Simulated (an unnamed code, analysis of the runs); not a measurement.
# Conductance against length: (CF2)2 chain with isocyanide ends, between Au (111) faces with adatoms, and longer members, part 2 of 5

Aim: the decay constant of the conductance with molecular length.

unnamed code; DFT PBE, plane waves, PAW; relaxation of a junction, electrodes held but for their tips (the session's first sound run).

So far. Step 2 (Relaxing the junction, 84 atoms, molecule …): The largest force component on a free atom ends at 0.034 eV/Å, under the limit of 0.05. The apex atoms end 9.93 Å apart, and their nearest bridge atoms lie at 1.95 Å (Au–C) and 1.95 Å (Au–C).

## 3. Transmission, 84 atoms, molecule perfluoroalkane C2, isocyanide ends, units 2

This step: DFT PBE, plane waves, PAW; transmission of a junction between electrodes (unnamed code).

The cell is now read as a scatterer between two semi-infinite leads, named by two sites one period apart. The scattering states in its self-consistent potential are matched to the leads' states at each energy. A mesh across the current samples the surface zone of the faces.

input.yaml reads:

```yaml
crystal:
  lattice:
    - [8.8246926292, 0.0, 0.0]
    - [4.4123463146, 7.6424079975, 0.0]
    - [0.0, 0.0, 31.2035258352]
  atoms:
    - { symbol: Au, position: [0.722222222, 0.722222222, -6.0e-10] }
    - { symbol: Au, position: [0.722222222, 0.055555556, -6.0e-10] }
    - { symbol: Au, position: [0.722222222, 0.388888889, -6.0e-10] }
    - { symbol: Au, position: [0.055555556, 0.722222222, -6.0e-10] }
    - { symbol: Au, position: [0.055555556, 0.055555556, -6.0e-10] }
    - { symbol: Au, position: [0.055555556, 0.388888889, -6.0e-10] }
    - { symbol: Au, position: [0.388888889, 0.722222222, -6.0e-10] }
    - { symbol: Au, position: [0.388888889, 0.055555556, -6.0e-10] }
    - { symbol: Au, position: [0.388888889, 0.388888889, -6.0e-10] }
    - { symbol: Au, position: [0.833333333, 0.833333333, 0.0769713369] }
    - { symbol: Au, position: [0.833333333, 0.166666667, 0.0769713369] }
    - { symbol: Au, position: [0.833333333, 0.5, 0.0769713369] }
    - { symbol: Au, position: [0.166666667, 0.833333333, 0.0769713369] }
    - { symbol: Au, position: [0.166666667, 0.166666667, 0.0769713369] }
    - { symbol: Au, position: [0.166666667, 0.5, 0.0769713369] }
    - { symbol: Au, position: [0.5, 0.833333333, 0.0769713369] }
    - { symbol: Au, position: [0.5, 0.166666667, 0.0769713369] }
    - { symbol: Au, position: [0.5, 0.5, 0.0769713369] }
    - { symbol: Au, position: [0.944444444, 0.944444444, 0.1539426744] }
    - { symbol: Au, position: [0.944444444, 0.277777778, 0.1539426744] }
    - { symbol: Au, position: [0.944444444, 0.611111111, 0.1539426744] }
    - { symbol: Au, position: [0.277777778, 0.944444444, 0.1539426744] }
    - { symbol: Au, position: [0.277777778, 0.277777778, 0.1539426744] }
    - { symbol: Au, position: [0.277777778, 0.611111111, 0.1539426744] }
    - { symbol: Au, position: [0.611111111, 0.944444444, 0.1539426744] }
    - { symbol: Au, position: [0.611111111, 0.277777778, 0.1539426744] }
    - { symbol: Au, position: [0.611111111, 0.611111111, 0.1539426744] }
    - { symbol: Au, position: [0.055555556, 0.055555556, 0.2309140119] }
    - { symbol: Au, position: [0.055555556, 0.388888889, 0.2309140119] }
    - { symbol: Au, position: [0.055555556, 0.722222222, 0.2309140119] }
    - { symbol: Au, position: [0.388888889, 0.055555556, 0.2309140119] }
    - { symbol: Au, position: [0.388888889, 0.388888889, 0.2309140119] }
    - { symbol: Au, position: [0.388888889, 0.722222222, 0.2309140119] }
    - { symbol: Au, position: [0.722222222, 0.055555556, 0.2309140119] }
    - { symbol: Au, position: [0.722222222, 0.388888889, 0.2309140119] }
    - { symbol: Au, position: [0.722222222, 0.722222222, 0.2309140119] }
    - { symbol: Au, position: [0.4994274722, 0.5000366087, 0.3023429857] }
    - { symbol: C, position: [0.488299914, 0.4999872405, 0.3646018585] }
    - { symbol: "N", position: [0.4757431658, 0.4999392247, 0.4025363759] }
    - { symbol: C, position: [0.4300545761, 0.4999595174, 0.4456232445] }
    - { symbol: F, position: [0.4170494843, 0.3559964464, 0.4539638942] }
    - { symbol: F, position: [0.2730178332, 0.643854321, 0.4539512515] }
    - { symbol: C, position: [0.5699454239, 0.5000404826, 0.4774054162] }
    - { symbol: F, position: [0.5829505157, 0.6440035536, 0.4690647665] }
    - { symbol: F, position: [0.7269821668, 0.356145679, 0.4690774092] }
    - { symbol: "N", position: [0.5242568342, 0.5000607753, 0.5204922848] }
    - { symbol: C, position: [0.511700086, 0.5000127595, 0.5584268022] }
    - { symbol: Au, position: [0.5005725278, 0.4999633913, 0.620685675] }
    - { symbol: Au, position: [0.277777778, 0.277777778, 0.6921146489] }
    - { symbol: Au, position: [0.277777778, 0.611111111, 0.6921146489] }
    - { symbol: Au, position: [0.277777778, 0.944444444, 0.6921146489] }
    - { symbol: Au, position: [0.611111111, 0.277777778, 0.6921146489] }
    - { symbol: Au, position: [0.611111111, 0.611111111, 0.6921146489] }
    - { symbol: Au, position: [0.611111111, 0.944444444, 0.6921146489] }
    - { symbol: Au, position: [0.944444444, 0.277777778, 0.6921146489] }
    - { symbol: Au, position: [0.944444444, 0.611111111, 0.6921146489] }
    - { symbol: Au, position: [0.944444444, 0.944444444, 0.6921146489] }
    - { symbol: Au, position: [0.388888889, 0.388888889, 0.7690859864] }
    - { symbol: Au, position: [0.388888889, 0.722222222, 0.7690859864] }
    - { symbol: Au, position: [0.388888889, 0.055555556, 0.7690859864] }
    - { symbol: Au, position: [0.722222222, 0.388888889, 0.7690859864] }
    - { symbol: Au, position: [0.722222222, 0.722222222, 0.7690859864] }
    - { symbol: Au, position: [0.722222222, 0.055555556, 0.7690859864] }
    - { symbol: Au, position: [0.055555556, 0.388888889, 0.7690859864] }
    - { symbol: Au, position: [0.055555556, 0.722222222, 0.7690859864] }
    - { symbol: Au, position: [0.055555556, 0.055555556, 0.7690859864] }
    - { symbol: Au, position: [0.5, 0.5, 0.8460573239] }
    - { symbol: Au, position: [0.5, 0.833333333, 0.8460573239] }
    - { symbol: Au, position: [0.5, 0.166666667, 0.8460573239] }
    - { symbol: Au, position: [0.833333333, 0.5, 0.8460573239] }
    - { symbol: Au, position: [0.833333333, 0.833333333, 0.8460573239] }
    - { symbol: Au, position: [0.833333333, 0.166666667, 0.8460573239] }
    - { symbol: Au, position: [0.166666667, 0.5, 0.8460573239] }
    - { symbol: Au, position: [0.166666667, 0.833333333, 0.8460573239] }
    - { symbol: Au, position: [0.166666667, 0.166666667, 0.8460573239] }
    - { symbol: Au, position: [0.611111111, 0.611111111, 0.9230286614] }
    - { symbol: Au, position: [0.611111111, 0.944444444, 0.9230286614] }
    - { symbol: Au, position: [0.611111111, 0.277777778, 0.9230286614] }
    - { symbol: Au, position: [0.944444444, 0.611111111, 0.9230286614] }
    - { symbol: Au, position: [0.944444444, 0.944444444, 0.9230286614] }
    - { symbol: Au, position: [0.944444444, 0.277777778, 0.9230286614] }
    - { symbol: Au, position: [0.277777778, 0.611111111, 0.9230286614] }
    - { symbol: Au, position: [0.277777778, 0.944444444, 0.9230286614] }
    - { symbol: Au, position: [0.277777778, 0.277777778, 0.9230286614] }
kpoints:
  mp_grid: { grid: [4, 4, 1] }
scf:
  occupations: { method: fermi_dirac, width: 0.1 }
hamiltonian:
  xc: pbe
output:
  transmission: { leads: [[75, 0]], e_range: [-0.7, 0.7], de: 0.035, kmesh: [4, 4] }
  dos: { projected: true, e_range: [-5, 4] }
  write_potential: true
  write_density: true
  volumetric_format: npy
```

Command:

```bash
dft run input.yaml --threads 16 --pin off --max-ram 61440MiB --backend cuda --events-out ev --progress --plain --runs-dir out --max-vram 78GiB
```

Numbers of over 12 decimals in the logs are rounded to 6 here.

The log of the run:

```text
[...]
Crystal: 84 atoms, lattice volume = 2104.425 Å³
Basis set: ecut = 420 eV, 41199 PW (Γ)
Bands: 876, of which v1, the nominal top of the filled ones, is band 730 counted from 1 (729 counted from 0)
Symmetry: 2 space group operations
[...]
k-points: 10 of 16
[...]
SCF iter   1: F=—  HF=-978043.748870 eV  |F-HF|=—  |Δ(HF+E_count)|=         —  Δρ=4.44e-3  dr2=1.05e1  ethr=1.77e-3  ⟨swp⟩=6.0  Hψ=32903  notcnv=0  defer=639
[...]
SCF iter   6: F=—  HF=-978043.314659 eV  |F-HF|=—  |Δ(HF+E_count)|=   6.29e-5  Δρ=6.50e-5  dr2=1.80e-4  ethr=8.39e-8  ⟨swp⟩=3.0  Hψ=16571  notcnv=0  defer=1002
[...]
SCF iter   8: F=—  HF=-978043.338981 eV  |F-HF|=—  |Δ(HF+E_count)|=   1.45e-6  Δρ=4.93e-6  dr2=6.53e-7  ethr=3.78e-10  ⟨swp⟩=2.8  Hψ=15616  notcnv=0  defer=1002
[...]
SCF iter  10: F=-978043.338981 eV  HF=-978043.338981 eV  |F-HF|=4.19e-9  |Δ(HF+E_count)|=   1.30e-7  Δρ=5.31e-7  dr2=1.07e-8  ethr=6.85e-12  ⟨swp⟩=2.4  Hψ=17492  notcnv=0
SCF 1 converged in 10 iterations: F = -978043.338981 eV  dr2 = 1.07e-8
[...]
transmission: 49 of 490 steps passed
transmission: 98 of 490 steps passed
[...]
transmission: 490 of 490 steps passed
[...]
SCF converged after 10 iterations
[...]
--- Transmission ---
  basis      : 595 plane waves across, 49 finite elements along
  points     : 10, standing for a mesh of 4 x 4
  on the GPU : 10 of these points
  filling    : by the input's occupations and mesh, since the crystals that have channels conduct as metals do. If one of these is a semiconductor, that mesh has misplaced its level
  energies   : 41 from -0.700000 to 0.700000 eV about the Fermi level, 0.035000 eV apart; the leads are filled to 0.000000 eV, and channels, transmission and decay are at 0.000000 eV
  crystal 0  : Au9, at the sites [75, 0], period 2.4018 Å, over 19.21 Å; its Hamiltonian steps by up to 20.5 meV
    offset         : up to 0.0000 Å between an atom of the period and one for which it stands
    filled         : 0.4 meV under the level at which it is neutral
    channels       : 7.687500e0 a spin
    conductance    : 8.8290e14 S/m² at 300 K; may be off by some 0.1 % by where its bands' edges are placed, 11.4 % from the k-mesh, 0.0 % from the distance to neutral
  junction   : crystal 0 to crystal 0, -0.50 to 28.30 Å
    transmission   : 3.877639e-3 a spin
    conductance    : 4.5368e11 S/m² at 300 K (4.4441e11 on every other point, 4.5283e11 on every other energy)
    error estimate : 0.2 % from the energy spacing and 19.7 % from band edges of the leads and from resonances (wavevectors taken as independent; lower de), 6.7 % from the k-mesh, 15.1 % from the steps of its leads' Hamiltonians or their offsets (lay more layers), 0.2 % from the distance to neutral
    resistance     : 2.2031e0 Ω µm² beyond half of each lead's own
```

The job ended after 3.2 min (1 × NVIDIA GB200 with 16 threads of Arm Neoverse V2, shared host; peak memory 18 GiB).

Numbers from this step:

* energy at zero smearing: -978042.8700 eV
* transmission at the Fermi level: 0.003878
* step of the lead's Hamiltonian: 20.5 meV
* conductance: 0.003949 G₀
* conductance of the bulk lead, a 3×3 cell, mean over the mesh: 7.685 G₀
* channels of the bulk lead, one spin, mean over the mesh: 7.688

Table of transmission, one spin by energy, zero at the Fermi level:

```
energy (eV)  transmission, one spin
     -0.700                  5.9e-4
     -0.595                  7.4e-4
     -0.490                  9.4e-4
     -0.385                 0.00133
     -0.315                 0.00145
     -0.210                 0.00192
     -0.105                 0.00268
      0.000                 0.00388
      0.105                 0.00577
      0.210                 0.00911
      0.315                  0.0137
      0.385                  0.0179
      0.490                  0.0310
      0.595                  0.0574
      0.700                   0.112
```

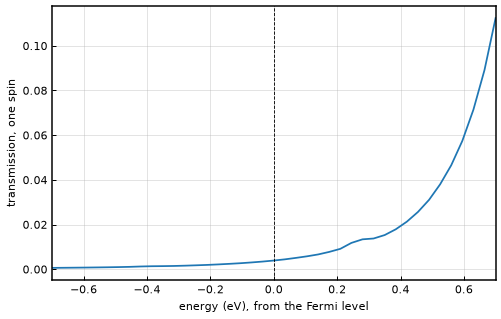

Transmission, one spin, plotted against energy.

Open channels of the lead, one spin against energy, zero at the Fermi level:

```
energy (eV)  open channels of the lead, one spin
     -0.700                                 5.69
     -0.595                                 5.81
     -0.490                                 5.81
     -0.385                                 6.56
     -0.280                                 7.69
     -0.175                                 7.69
     -0.070                                 7.69
      0.000                                 7.69
      0.070                                 7.69
      0.175                                 7.69
      0.280                                 7.31
      0.385                                 7.31
      0.490                                 7.31
      0.595                                 7.31
      0.700                                 7.31
```

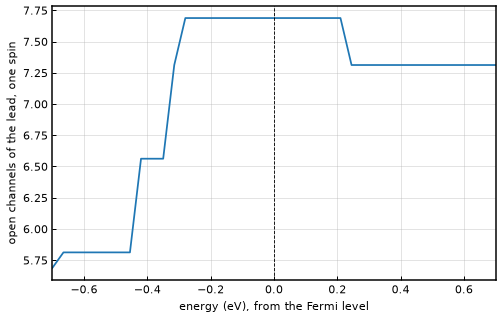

Open channels of the lead, one spin, plotted against energy.

The planar mean of the electrostatic potential energy, less the Fermi level oscillates, so the rows of the table below give means over windows of 2.46 Å about each position, cut where the curve ends. Its first 14 maxima inside the range that stand out by 2 % of the span (Å: eV): 1.2: 0.884, 3.6: 0.938, 6.1: 0.904, 8.7: 3.12, 10.5: 4.12, 12.0: 3.44, 13.3: 3.20, 15.6: 3.26, 16.9: 3.43, 18.3: 4.09, 20.2: 3.07, 22.8: 0.940, 25.3: 0.806, 27.7: 0.542. Its minima: 2.5: -16.1, 4.8: -16.2, 7.2: -16.0, 9.4: 2.49, 11.6: 2.91, 12.6: 2.76, 14.4: -0.648, 16.2: 2.75, 17.3: 2.83, 19.5: 2.51, 21.7: -15.9, 24.1: -15.9, 26.4: -16.2, 28.9: -16.1.

Planar mean of the electrostatic potential energy, less the Fermi level against z; means over each step:

```
z (Å)  planar mean of the electrostatic potential energy, less the Fermi level (eV)
 1.23                                                                         -8.03
 3.69                                                                         -7.99
 6.15                                                                         -7.93
 8.61                                                                        -0.896
11.07                                                                          3.41
13.53                                                                          1.62
15.99                                                                          2.66
18.45                                                                          3.23
20.91                                                                         -5.68
23.37                                                                         -7.84
25.83                                                                         -7.82
28.29                                                                         -7.74
30.75                                                                         -5.21
```

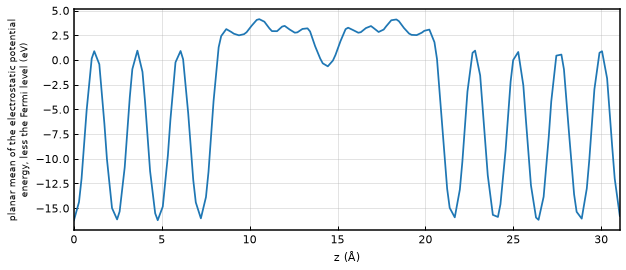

Planar mean of the electrostatic potential energy, less the Fermi level against z.

By hand: the program gives 4.5368 × 10^11 S/m² over the cell's cross-section of 67.44 Å² = 6.744 × 10^-19 m², so one cell conducts 3.060 × 10^-7 S. Divided by G0 = 2e²/h = 7.748 × 10^-5 S this is 0.00395 G0, a resistance of 3268 kΩ.

The conductance is 0.00395 G₀. The value hangs on where a semilocal functional puts the molecule's levels, which is known only roughly. The lead's Hamiltonian steps by 20.5 meV, which the program lets pass, though it counts in the error estimate. The largest term of the program's error estimate is 20 %, from band edges of the leads and from resonances.

## 4. Landauer integrals, 84 atoms

This step: Landauer integrals over the computed T(E), interpolated linearly between its energies (analysis of the runs above).

Conductance and thermopower are moments of T(E) over the thermal window; sliding the window along E stands for a gate that leaves T(E) rigid.

Numbers from this step:

```yaml
conductance_at_300_k_interpolated_from_t_e: 0.003956 G₀
thermopower_at_300_k: -27.23 μV/K
lorenz_number_over_l0: 1.030
```

T(E) held rigid; rough near sharp steps of T(E). Table of conductance at 300 K by shift of the leads' level:

```
shift of the leads' level (eV)  conductance at 300 K (G₀)
                        -0.350                    0.00139
                        -0.300                    0.00154
                        -0.250                    0.00175
                        -0.200                    0.00202
                        -0.150                    0.00236
                        -0.100                    0.00278
                        -0.050                    0.00331
                         0.000                    0.00396
                         0.050                    0.00477
                         0.100                    0.00581
                         0.150                    0.00719
                         0.200                    0.00914
                         0.250                     0.0116
                         0.300                     0.0137
                         0.350                     0.0162
```

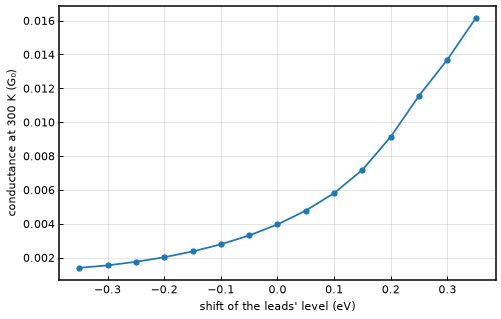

Conductance at 300 K against shift of the leads' level.

T(E) held rigid; rough near sharp steps of T(E). The thermopower at 300 K by shift of the leads' level:

```
shift of the leads' level (eV)  thermopower at 300 K (μV/K)
                        -0.350                        -14.6
                        -0.300                        -17.1
                        -0.250                        -20.1
                        -0.200                        -22.3
                        -0.150                        -23.7
                        -0.100                        -24.9
                        -0.050                        -26.1
                         0.000                        -27.2
                         0.050                        -28.5
                         0.100                        -30.3
                         0.150                        -33.6
                         0.200                        -35.4
                         0.250                        -29.4
                         0.300                        -23.9
                         0.350                        -29.2
```

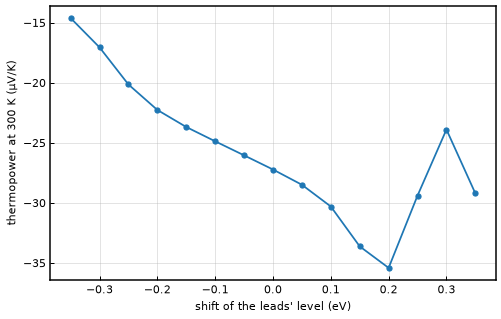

Thermopower at 300 K against shift of the leads' level.

The two levels move by half the bias each and T(E) is held rigid. Table of current from the zero-bias T(E) by bias:

```
bias (V)  current from the zero-bias T(E) (μA)
   0.000                                     0
   0.100                                0.0309
   0.200                                0.0630
   0.300                                0.0980
   0.400                                 0.138
   0.500                                 0.185
   0.600                                 0.241
   0.700                                 0.304
   0.800                                 0.379
```

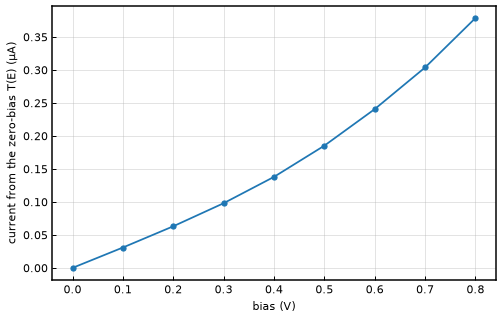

Current from the zero-bias T(E), plotted against bias.

By hand, Mott's formula: S = −(π²k²T/3e) d ln T/dE, and π²k²T/3e = 7.33 μV/K × eV at 300 K. The computed T is 0.00303 at -0.070 eV and 0.00506 at +0.070 eV, so d ln T/dE ≈ 3.67 per eV and S ≈ -26.9 μV/K, against -27.2 from the integrals.

The thermopower is -27.2 μV/K. The Lorenz ratio is 1.03, where the Wiedemann-Franz law gives 1. These values rest on a semilocal level alignment and on the mesh across the current. Moving the level by up to 0.1 eV either way gives -30 to -25 μV/K.

[end of part 2 of 5]

[Logs are printed without paths, hosts, clocks, repeated set-up lines and the standing remarks that a program may print on its own settings, such as how far it seeks lower states.]

[Hosts, paths, dates, database ids (printed as entryN), source tags and the programs' standing remarks are cut or masked in the printed files.]
